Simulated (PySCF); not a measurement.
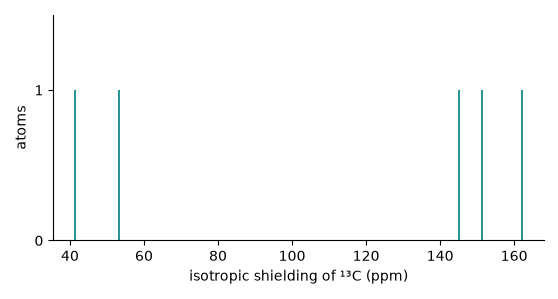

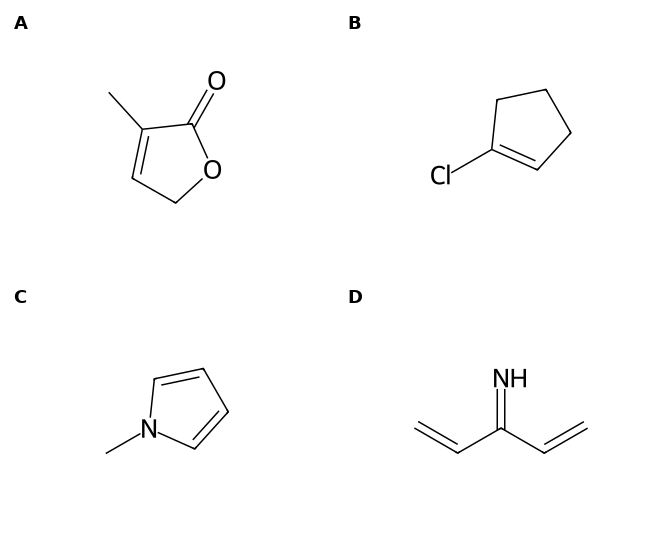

The sticks are computed shieldings of one of the molecules, for one fixed geometry (GFN2-xTB) with near-equal lines merged to their mean. Low shielding means a high chemical shift. Method: GIAO PBE0/pcSseg-1 NMR shielding, non-relativistic, gas phase (PySCF 2.14.0).

> Which molecule gives this pattern?

B, `ClC1=CCCC1`. Its 5 C atoms give lines at 41.5, 53.3, 145.1, 151.3, 162.0 ppm.

Timing: 4 timed runs behind this (PBE0/pcSseg-1 NMR shielding; inputs of 13 atoms) took 12 to 18 s of wall time each, on one thread (processor not recorded).
